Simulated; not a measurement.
**InP: single point and relaxing the atoms**

Aim: for InP, 3 runs in a chain (single point and relaxing the atoms).

Program: the unnamed code. Level of theory: DFT HSE06, scalar-relativistic, plane waves, PAW, and further levels as typed in the inputs. These are calculated values, not measurements.

**1. The structure to begin with**

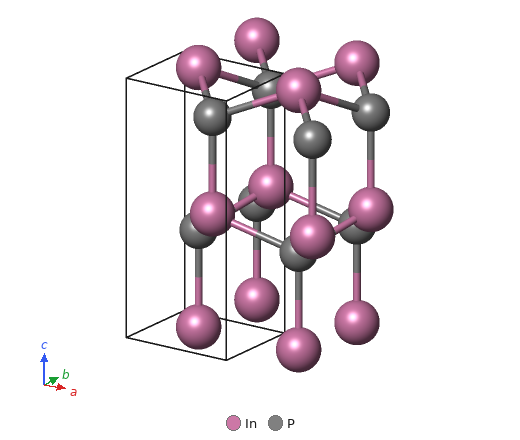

Start, viewed slightly off an axis; indium pink, phosphorus grey. 2×2×1 cells are drawn. Atoms on the faces are drawn again on the opposite ones.

Coordinates:

```xyz
4
Lattice="4.1526 0.0000 0.0000 -2.0763 3.5962 0.0000 0.0000 0.0000 6.8380" Properties=species:S:1:pos:R:3 pbc="T T T"
In    0.0000    2.3975    0.0033
In    2.0763    1.1987    3.4223
P     0.0000    2.3975    2.5610
P     2.0763    1.1987    5.9800
```

**2. Single point: InP, no spin**

It takes the final geometry of an earlier run.

File input.yaml:

```yaml
crystal:
  lattice:
    - [4.1525628, 0.0, 0.0]
    - [-2.0762814, 3.5962248756, 0.0]
    - [0.0, 0.0, 6.83802]
  atoms:
    - { symbol: In, position: [0.3333333333, 0.6666666667, 0.0004830798] }
    - { symbol: In, position: [0.6666666667, 0.3333333333, 0.5004830798] }
    - { symbol: P, position: [0.3333333333, 0.6666666667, 0.3745169202] }
    - { symbol: P, position: [0.6666666667, 0.3333333333, 0.8745169202] }
scf:
  occupations: { method: gaussian, width: 0.01 }
output:
  eigenvalues: true
hamiltonian:
  xc: hse06
kpoints:
  mp_grid: { grid: [6, 6, 4] }
```

The run is started by

```sh
> dft run input.yaml --threads 8 --pin off --max-ram 16384MiB --backend cpu --events-out ev --progress --plain --runs-dir out
```

The log of the run:

```text
Warning: RAYON_NUM_THREADS=8 ignored (pool sized by the plan → 8); use --threads N
Engine: dft, aarch64-unknown-linux-gnu
Pseudopotentials: kind: paw
Pseudopotential: In, paw, valence charge 13, recommended cutoff 420 eV (normal), In.paw
Pseudopotential: P, paw, valence charge 5, recommended cutoff 420 eV (normal), P.paw
Functional definition: HSE06
  parameter a = 0.25
  parameter omega = 0.11/bohr
  exchange = pbe_x - a*pbe_x_sr(omega) + a*exact_x_sr(omega)
  correlation = pbe_c
Crystal: 4 atoms, lattice volume = 102.116 Å³
Basis set: ecut = 420 eV, 1973 PW (Γ)
Bands: 22, of which v1, the nominal top of the filled ones, is band 18 counted from 1 (17 counted from 0)
Symmetry: 12 space group operations
Space group: P63mc (ITA 186), of the structure as read, at distance tolerance 4.7e-5 Å
k-points: 21 of 144 (time reversal used)
Non-local potential: In, projectors of the file, l = 0: 2, l = 1: 2, l = 2: 2, l = 3: 2
Non-local potential: P, projectors of the file, l = 0: 2, l = 1: 2, l = 2: 2
PAW form: soft (Blöchl's): semilocal exchange-correlation on the pseudo side does not see the compensation charge
PAW frozen core: In, regenerated for the run's functional, and the local potential with it (the file was generated under x = pbe(κ = 0.804, μ = 0.2195149727645171), c = pbe(β = 0.06672455060314922))
PAW frozen core: P, regenerated for the run's functional, and the local potential with it (the file was generated under x = pbe(κ = 0.804, μ = 0.2195149727645171), c = pbe(β = 0.06672455060314922))
PAW one-centre angular grid: In, 590 points (default); XC on 64 Gauss nodes
PAW one-centre angular grid: P, 110 points (default); XC on 64 Gauss nodes
Initial density: superposition of atomic densities (neutral atoms: chi_scale 0, normalization atom), corrected by the library's trained network
Initial wavefunctions: pseudopotential atomic-orbital guess
Functional: x = pbe(κ = 0.804, μ = 0.2195149727645171), c = pbe(β = 0.06672455060314922), warm-up for x = pbe(κ = 0.804, μ = 0.2195149727645171) + 0.25 (exact − pbe) at short range (hse, ω = 0.20786987370883472 Å⁻¹), c = pbe(β = 0.06672455060314922); HSE06 as pw.x's `hse` composes it (authors' and Libxc's form: `xc: wpbeh`)
SCF iter   1: F=—  HF=-12707.955809 eV  |F-HF|=—  |Δ(HF+E_count)|=         —  Δρ=2.14e-3  dr2=9.39e-3  ethr=1.77e-3  ⟨swp⟩=10.1  Hψ=2320  notcnv=0
preconditioner: auto → none  [insulator: Δε(μ)=0.674 eV  Ē_g=13.289 eV  σ=0.010 eV  W_gap=1.00  n_scr=22 (ndim 8)  ℏωp=22.0 eV  f_vac=0.032  D(μ)=0.00/eV (n_scr^D=0)]
iter 2 solved again at ethr=1.03e-6 eV; its pass at ethr=2.61e-5 eV (dr2=3.72e-4 eV) is discarded
SCF iter   2: F=—  HF=-12707.954822 eV  |F-HF|=—  |Δ(HF+E_count)|=   9.87e-4  Δρ=5.07e-4  dr2=3.74e-4  ethr=1.03e-6  ⟨swp⟩=3.3  Hψ=2622  notcnv=0  defer=7
SCF iter   3: F=-12707.954821 eV  HF=-12707.954775 eV  |F-HF|=4.64e-5  |Δ(HF+E_count)|=   4.74e-5  Δρ=1.76e-4  dr2=2.94e-5  ethr=1.03e-6  ⟨swp⟩=3.9  Hψ=1214  notcnv=0  defer=2
SCF 1 stopped early in 3 iterations: F = -12707.954821 eV  dr2 = 2.94e-5
Initial density: handed on by an earlier stage of this run
Initial wavefunctions: those handed on with the density
Functional: x = pbe(κ = 0.804, μ = 0.2195149727645171) + 0.25 (exact − pbe) at short range (hse, ω = 0.20786987370883472 Å⁻¹), c = pbe(β = 0.06672455060314922); HSE06 as pw.x's `hse` composes it (authors' and Libxc's form: `xc: wpbeh`)
Exchange kernel: α = 0.2500, screened, ω = 0.2079 Å⁻¹, Wigner–Seitz truncation, v(0) = 1046.8400 eV·Å³, q-mesh 6×6×4, nearest image of the exchange supercell L = 24.92 Å, pair-density grid 20×20×30, without the augmentation charges, whose exchange is taken in its separable form by FFT convolution over the k-point mesh (sized by the pseudopotential files, 25×25×48 at the most), smooth part of the exact exchange by density-matrix convolution
Frozen-core exchange: fock
SCF iter   1: F=—  HF=-12716.996621 eV  |F-HF|=—  |Δ(HF+E_count)|=         —  Δρ=5.28e-3  dr2=1.71e-2  ethr=8.18e-7  ⟨swp⟩=10.0  Hψ=2755  notcnv=0
preconditioner: auto → none  [insulator: Δε(μ)=1.402 eV  Ē_g=15.233 eV  σ=0.010 eV  W_gap=1.00  n_scr=22 (ndim 8)  ℏωp=22.0 eV  f_vac=0.030  D(μ)=0.00/eV (n_scr^D=0)]
SCF iter   2: F=—  HF=-12716.992596 eV  |F-HF|=—  |Δ(HF+E_count)|=   4.02e-3  Δρ=1.66e-3  dr2=3.13e-3  ethr=8.18e-7  ⟨swp⟩=4.0  Hψ=1764  notcnv=0
SCF iter   3: F=—  HF=-12717.003781 eV  |F-HF|=—  |Δ(HF+E_count)|=   1.12e-2  Δρ=1.20e-3  dr2=8.82e-4  ethr=8.18e-7  ⟨swp⟩=5.0  Hψ=1949  notcnv=0  defer=1
SCF iter   4: F=—  HF=-12717.003590 eV  |F-HF|=—  |Δ(HF+E_count)|=   1.91e-4  Δρ=1.79e-4  dr2=4.46e-5  ethr=8.18e-7  ⟨swp⟩=3.0  Hψ=1161  notcnv=0
SCF iter   5: F=-12717.003771 eV  HF=-12717.003774 eV  |F-HF|=3.09e-6  |Δ(HF+E_count)|=   1.84e-4  Δρ=1.19e-4  dr2=9.29e-6  ethr=6.53e-8  ⟨swp⟩=4.9  Hψ=1345  notcnv=0
SCF 2 stopped early in 5 iterations: F = -12717.003771 eV  dr2 = 9.29e-6
hybrid outer 1: dexx = +1.300e-2 eV, tail = 3.50e-5 eV
Exchange kernel: α = 0.2500, screened, ω = 0.2079 Å⁻¹, Wigner–Seitz truncation, v(0) = 1046.8400 eV·Å³, q-mesh 6×6×4, nearest image of the exchange supercell L = 24.92 Å, pair-density grid 20×20×30, without the augmentation charges, whose exchange is taken in its separable form by FFT convolution over the k-point mesh (sized by the pseudopotential files, 25×25×48 at the most), smooth part of the exact exchange by density-matrix convolution
Frozen-core exchange: fock
SCF iter   1: F=—  HF=-12717.003515 eV  |F-HF|=—  |Δ(HF+E_count)|=         —  Δρ=3.91e-5  dr2=1.06e-6  ethr=4.86e-7  ⟨swp⟩=4.5  Hψ=1048  notcnv=0
preconditioner: auto → none  [insulator: Δε(μ)=1.466 eV  Ē_g=15.205 eV  σ=0.010 eV  W_gap=1.00  n_scr=22 (ndim 8)  ℏωp=22.0 eV  f_vac=0.030  D(μ)=0.00/eV (n_scr^D=0)]
SCF iter   2: F=—  HF=-12717.003516 eV  |F-HF|=—  |Δ(HF+E_count)|=   5.36e-7  Δρ=1.51e-5  dr2=2.12e-7  ethr=2.75e-9  ⟨swp⟩=4.2  Hψ=1563  notcnv=0
SCF iter   3: F=-12717.003516 eV  HF=-12717.003516 eV  |F-HF|=3.43e-8  |Δ(HF+E_count)|=   4.44e-7  Δρ=8.16e-6  dr2=4.90e-8  ethr=3.92e-10  ⟨swp⟩=4.4  Hψ=1401  notcnv=0
SCF 3 converged in 3 iterations: F = -12717.003516 eV  dr2 = 4.90e-8
hybrid outer 2: dexx = +5.316e-7 eV, tail = 1.16e-7 eV, Δε = 1.10e-3 eV (about 1.04e-4 eV left of the loop's levels)
hybrid SCF converged: 2 outer / 8 inner (+3 warm-up), last move |dexx| = 5.32e-7 eV, tail = 1.16e-7 eV
Stability not checked: this state was not tested for a lower state beside it, because the functional holds exact exchange (a hybrid, or Hartree-Fock), whose exchange loop this test does not read (fock_operator; see scf.lower_state_search)
Free energy (F): -12717.003516 eV
Frozen-core exchange: fock
Harris-Foulkes:  -12717.003516 eV  (|F-HF|=3.43e-8)
Internal energy: -12717.003516 eV  (E = F + TS)
E sigma→0 (E₀):  -12717.003516 eV
Fermi energy:    7.191554 eV
--- Per-component energies (eV) ---
  E_band       = -166.282967
  E_kinetic    = 626.692502
  E_local      = -2820.369458  (includes V_loc(G=0)·N_el)
  E_nonlocal   = 802.410802
  E_hartree    = 1115.464291
  E_xc         = -441.288784
  E_vxc        = -256.437933  (∫ρ·V_xc dr)
  E_exx        = -80.901697  (= α·E_x^exact, valence–valence)
  E_paw        = -9492.443246  (= ΣΔE_a)
  E_vpaw       = -587.708526  (= ΣTr[D̂ρ^β])
  E_aug_tail   = 0.000060  (compensation charges beyond the density's cutoff)
  E_ewald      = -2427.439140
  E_core_change = 0.871153  (= ΣΔE_core)
  E_smearing   = -0.000000  (= −TS)
  E_closure    = -0.000000  (closes the sum)
  Σ components = -12717.003516   (vs F -12717.003516, Δ=1.82e-12)
--- Band table (eV; the first three rows and the last of 21) ---
  k-point 0: bands = ["-9.6103", "-9.5027", "-9.4965", "-9.4965", "-9.4737", "-9.4737", "-9.3607", "-9.3607", "-9.3300", "-9.3300", "-6.2445", "-4.4264", "0.2179", "5.3505", "5.3505", "6.3285", "6.4583", "6.4583", "7.9248", "8.4311", "11.2258", "11.2258"]
  k-point 1: bands = ["-9.5948", "-9.5187", "-9.4938", "-9.4938", "-9.4777", "-9.4777", "-9.3556", "-9.3556", "-9.3339", "-9.3339", "-6.0573", "-4.8254", "0.9745", "4.7898", "5.4887", "5.4887", "6.2655", "6.2655", "8.6006", "8.9962", "11.3687", "11.3897"]
  k-point 2: bands = ["-9.5570", "-9.5570", "-9.4864", "-9.4864", "-9.4864", "-9.4864", "-9.3442", "-9.3442", "-9.3442", "-9.3442", "-5.5311", "-5.5311", "2.7102", "2.7102", "5.8507", "5.8507", "5.8507", "5.8507", "9.0364", "9.0364", "11.8527", "11.8527"]
  k-point 20: bands = ["-9.6352", "-9.6352", "-9.4418", "-9.4418", "-9.4358", "-9.4358", "-9.3505", "-9.3505", "-9.3475", "-9.3475", "-3.8498", "-3.8498", "0.3338", "0.3338", "2.9570", "2.9570", "4.8647", "4.8647", "9.7327", "9.7327", "11.8631", "11.8631"]
```

Run time: 21 s. Hardware: 8 threads of Arm Neoverse N1, shared host; peak memory 2.8 GiB.

**3. Relaxing the atoms: PBEsol, mesh 8×8×5**

File input.yaml:

```yaml
crystal:
  lattice:
    - [4.1571256, 0.0, 0.0]
    - [-2.0785628, 3.6001763763, 0.0]
    - [0.0, 0.0, 6.87204]
  atoms:
    - { symbol: In, position: [0.3333333333, 0.6666666667, 0.0] }
    - { symbol: In, position: [0.6666666667, 0.3333333333, 0.5] }
    - { symbol: P, position: [0.3333333333, 0.6666666667, 0.375] }
    - { symbol: P, position: [0.6666666667, 0.3333333333, 0.875] }
scf:
  occupations: { method: gaussian, width: 0.01 }
output:
  forces: true
  stress: true
  eigenvalues: true
  write_density: true
  write_potential: true
  elf: true
  volumetric_format: npy
hamiltonian:
  xc: pbesol
relax:
  f_tol: 0.005
  max_steps: 60
kpoints:
  mp_grid: { grid: [8, 8, 5] }
```

The run is started by

```sh
> dft run input.yaml --threads 8 --pin off --max-ram 16384MiB --backend cpu --events-out ev --progress --plain --runs-dir out
```

The log of the run:

```text
Warning: output.stress: scf.convergence.dr2_threshold = 2.5e-8 eV (the default of a walk held to its f_tol) is looser than the 4e-10 eV advised for a printed stress (1e-10 eV for each atom of the cell: 4). What an SCF threshold leaves in a stress goes as its square root, and in the free energy as the threshold itself, and one threshold admits the most on a small cell: of the crystals measured, under no hybrid functional and no lock of the moments, on runs that ended without the residual-converged pass, on stresses that held no estimate of that error, the worst erred by over 100 MPa in a component at 1e-7 eV an atom and by under 5 at 1e-10. Every solve of this run answers to scf.convergence.dr2_threshold, and the tensor of one is reported: a single SCF on the reported geometry and on this run's grids (its basis.xc_grid and basis.ecutrho_ratio typed), with scf.convergence.dr2_threshold at 4e-10 eV or tighter, prints it and tightens no other solve. Else set scf.convergence.dr2_threshold to 4e-10 eV or tighter. The threshold is an SCF's pass mark: one that does not reach it within its budget of iterations ends unconverged, or closes short of it on a stop that the run arms, and scf.convergence.dr2_threshold's page says what that costs each kind of run
Warning: RAYON_NUM_THREADS=8 ignored (pool sized by the plan → 8); use --threads N
[... 4 set-up lines as earlier in the session ...]
Functional definition: PBEsol
  exchange = pbesol_x
  correlation = pbesol_c
Crystal: 4 atoms, lattice volume = 102.850 Å³
Basis set: ecut = 420 eV, 1973 PW (Γ), exchange–correlation on 60×60×96 points (8 copies of the dense FFT grid, shifted against one another)
Bands: 22, of which v1, the nominal top of the filled ones, is band 18 counted from 1 (17 counted from 0)
[... 2 set-up lines as earlier in the session ...]
k-points: 30 of 320 (time reversal used)
[... 9 set-up lines as earlier in the session ...]
Functional: x = pbesol(κ = 0.804, μ = 0.12345679012345678), c = pbesol(β = 0.046)
SCF iter   1: F=—  HF=-12531.726650 eV  |F-HF|=—  |Δ(HF+E_count)|=         —  Δρ=5.43e-3  dr2=5.14e-2  ethr=1.77e-3  ⟨swp⟩=7.8  Hψ=3720  notcnv=0
preconditioner: auto → Resta (q_TF=auto, 2.290 Å⁻¹)  ε∞=3.8  [insulator: Δε(μ)=0.509 eV  Ē_g=13.118 eV  σ=0.010 eV  W_gap=1.00  n_scr=22 (ndim 8)  ℏωp=22.0 eV  f_vac=0.032  D(μ)=0.00/eV (n_scr^D=0)  ε∞_Penn≈3.8]
SCF iter   2: F=—  HF=-12531.709555 eV  |F-HF|=—  |Δ(HF+E_count)|=   1.71e-2  Δρ=2.27e-3  dr2=8.28e-3  ethr=1.43e-4  ⟨swp⟩=2.3  Hψ=1188  notcnv=0
SCF iter   3: F=—  HF=-12531.707493 eV  |F-HF|=—  |Δ(HF+E_count)|=   2.06e-3  Δρ=5.38e-4  dr2=3.78e-4  ethr=2.30e-5  ⟨swp⟩=3.9  Hψ=1446  notcnv=0
SCF iter   4: F=—  HF=-12531.707587 eV  |F-HF|=—  |Δ(HF+E_count)|=   9.39e-5  Δρ=2.02e-4  dr2=8.31e-5  ethr=1.05e-6  ⟨swp⟩=3.0  Hψ=1237  notcnv=0
SCF iter   5: F=—  HF=-12531.707637 eV  |F-HF|=—  |Δ(HF+E_count)|=   5.04e-5  Δρ=4.88e-5  dr2=3.61e-6  ethr=2.31e-7  ⟨swp⟩=2.0  Hψ=896  notcnv=0
SCF iter   6: F=-12531.707642 eV  HF=-12531.707642 eV  |F-HF|=2.42e-7  |Δ(HF+E_count)|=   4.81e-6  Δρ=9.46e-6  dr2=1.45e-7  ethr=1.74e-9  ⟨swp⟩=13.6  Hψ=5812  notcnv=0
SCF 1 converged in 6 iterations: F = -12531.707642 eV  dr2 = 1.45e-7
relax step   1: F+E_penalty+E_count = -12531.70764220 eV  Δ(F+E_penalty+E_count) = +0.000e0 eV  max|allowed force component| = 7.604e-2 eV/Å  Δτ_max = 0.0000 Å  (6 SCF iters, dr2 threshold 6.25e-7 eV, accepted)
[... 2 set-up lines as earlier in the session ...]
iter 1 solved again at ethr=2.57e-7 eV; its pass at ethr=3.10e-3 eV (dr2=9.26e-5 eV) is discarded
SCF iter   1: F=—  HF=-12531.708465 eV  |F-HF|=—  |Δ(HF+E_count)|=         —  Δρ=3.89e-4  dr2=9.92e-5  ethr=2.57e-7  ⟨swp⟩=3.4  Hψ=2879  notcnv=0
preconditioner: auto → Resta (q_TF=auto, 2.290 Å⁻¹)  ε∞=3.8  [insulator: Δε(μ)=0.539 eV  Ē_g=13.128 eV  σ=0.010 eV  W_gap=1.00  n_scr=22 (ndim 8)  ℏωp=22.0 eV  f_vac=0.026  D(μ)=0.00/eV (n_scr^D=0)  ε∞_Penn≈3.8]
SCF iter   2: F=—  HF=-12531.708442 eV  |F-HF|=—  |Δ(HF+E_count)|=   2.34e-5  Δρ=1.88e-4  dr2=2.73e-5  ethr=2.57e-7  ⟨swp⟩=2.2  Hψ=1136  notcnv=0
SCF iter   3: F=—  HF=-12531.708437 eV  |F-HF|=—  |Δ(HF+E_count)|=   5.18e-6  Δρ=3.16e-5  dr2=1.21e-6  ethr=7.59e-8  ⟨swp⟩=2.2  Hψ=1180  notcnv=0
SCF iter   4: F=-12531.708437 eV  HF=-12531.708437 eV  |F-HF|=3.80e-8  |Δ(HF+E_count)|=   5.18e-8  Δρ=6.32e-6  dr2=4.55e-8  ethr=1.00e-9  ⟨swp⟩=11.6  Hψ=5220  notcnv=0
SCF 2 converged in 4 iterations: F = -12531.708437 eV  dr2 = 4.55e-8
relax step   2: F+E_penalty+E_count = -12531.70843696 eV  Δ(F+E_penalty+E_count) = -7.948e-4 eV  max|allowed force component| = 3.933e-3 eV/Å  Δτ_max = 0.0055 Å  (4 SCF iters, dr2 threshold 3.61e-7 eV, accepted)
iter 1 solved again at ethr=1.26e-10 eV; its pass at ethr=3.10e-3 eV (dr2=4.53e-8 eV) is discarded
SCF iter   1: F=—  HF=-12531.708437 eV  |F-HF|=—  |Δ(HF+E_count)|=         —  Δρ=6.30e-6  dr2=4.53e-8  ethr=1.26e-10  ⟨swp⟩=1.0  Hψ=2042  notcnv=0
SCF iter   2: F=-12531.708437 eV  HF=-12531.708437 eV  |F-HF|=1.85e-8  |Δ(HF+E_count)|=   1.33e-8  Δρ=4.09e-6  dr2=2.13e-8  ethr=6.94e-11  ⟨swp⟩=7.2  Hψ=3973  notcnv=0
SCF 3 converged in 2 iterations: F = -12531.708437 eV  dr2 = 2.13e-8
relax step   3: F+E_penalty+E_count = -12531.70843696 eV  Δ(F+E_penalty+E_count) = -3.101e-9 eV  max|allowed force component| = 3.927e-3 eV/Å  Δτ_max = 0.0000 Å  (2 SCF iters, accepted)
SCF converged after 2 iterations
Free energy (F): -12531.708437 eV
Harris-Foulkes:  -12531.708437 eV  (|F-HF|=1.85e-8)
Internal energy: -12531.708437 eV  (E = F + TS)
E sigma→0 (E₀):  -12531.708437 eV
Fermi energy:    6.952375 eV
--- Per-component energies (eV) ---
  E_band       = -115.696186
  E_kinetic    = 625.975460
  E_local      = -2828.514978  (includes V_loc(G=0)·N_el)
  E_nonlocal   = 805.472280
  E_hartree    = 1112.335229
  E_xc         = -547.673061
  E_vxc        = -319.618315  (∫ρ·V_xc dr)
  E_paw        = -9278.130799  (= ΣΔE_a)
  E_vpaw       = -623.681873  (= ΣTr[D̂ρ^β])
  E_aug_tail   = 0.000057  (compensation charges beyond the density's cutoff)
  E_ewald      = -2421.736622
  E_core_change = 0.563997  (= ΣΔE_core)
  E_smearing   = -0.000000  (= −TS)
  E_closure    = -0.000000  (closes the sum)
  Σ components = -12531.708437   (vs F -12531.708437, Δ=0.00e0)
--- Forces (eV/Å), atoms counted from 1 ---
  atom   1  In     0.00000000    -0.00000000    -0.00393078
  atom   2  In    -0.00000000     0.00000000    -0.00393078
  atom   3  P     -0.00000000    -0.00000000     0.00392236
  atom   4  P     -0.00000000    -0.00000000     0.00392236
  max |Σ_I F_I| component: 1.68e-5 eV/Å
--- Stress (GPa, compression-positive) ---
       -0.642870       0.000000       0.000000
        0.000000      -0.642870      -0.000000
        0.000000       0.000000      -1.291218
  P = ⅓ Tr σ = -0.8590 GPa (-8.590 kbar)
--- Band table (eV; the first three rows and the last of 30) ---
  k-point 0: bands = ["-7.6024", "-7.4926", "-7.4869", "-7.4869", "-7.4659", "-7.4659", "-7.3635", "-7.3635", "-7.3322", "-7.3322", "-4.7827", "-3.1242", "0.9169", "5.6813", "5.6813", "6.5322", "6.6829", "6.6829", "7.2217", "7.8382", "10.5746", "10.5746"]
  k-point 1: bands = ["-7.5922", "-7.5035", "-7.4854", "-7.4854", "-7.4684", "-7.4684", "-7.3601", "-7.3601", "-7.3348", "-7.3348", "-4.6730", "-3.3726", "1.3637", "5.3452", "5.7615", "5.7615", "6.5666", "6.5666", "7.9379", "8.1577", "10.6529", "10.6764"]
  k-point 2: bands = ["-7.5652", "-7.5313", "-7.4809", "-7.4809", "-7.4744", "-7.4744", "-7.3516", "-7.3516", "-7.3419", "-7.3419", "-4.3563", "-3.8802", "2.4525", "3.8484", "5.9837", "5.9837", "6.2881", "6.2881", "8.2158", "8.5127", "10.9658", "10.9658"]
  k-point 29: bands = ["-7.6319", "-7.6260", "-7.4432", "-7.4308", "-7.4294", "-7.4243", "-7.3601", "-7.3538", "-7.3463", "-7.3414", "-2.6742", "-2.5667", "0.9854", "1.1155", "3.3788", "3.8327", "4.9267", "5.1925", "9.0267", "9.3471", "10.7066", "11.3610"]
--- Relaxed structure (3 steps of the walk, 3 accepted, 0 SCFs on fresh bases) ---
  F+E_penalty+E_count = -12531.70843696 eV   max|allowed force component| = 3.927e-3 eV/Å
  atoms:
    - { symbol: In, position: [0.33333333333333326, 0.6666666666666665, 0.0007961959399688044] }
    - { symbol: In, position: [0.6666666666666666, 0.33333333333333326, 0.5007961959399687] }
    - { symbol: P, position: [0.33333333333333326, 0.6666666666666665, 0.3742038040600312] }
    - { symbol: P, position: [0.6666666666666666, 0.33333333333333326, 0.8742038040600312] }
```

Run time: 5.6 s. Hardware: 8 threads of Arm Neoverse N1, shared host; peak memory 0.47 GiB.

Relaxation path:

```
step  E - E(step 1) (eV/cell)  largest force component (eV/Å)
   1                   0.0000                          0.0760
   2                  -0.0008                          0.0039
   3                  -0.0008                          0.0039
```

Step 1 is the start.

(Part 1 of 2 ends here.)
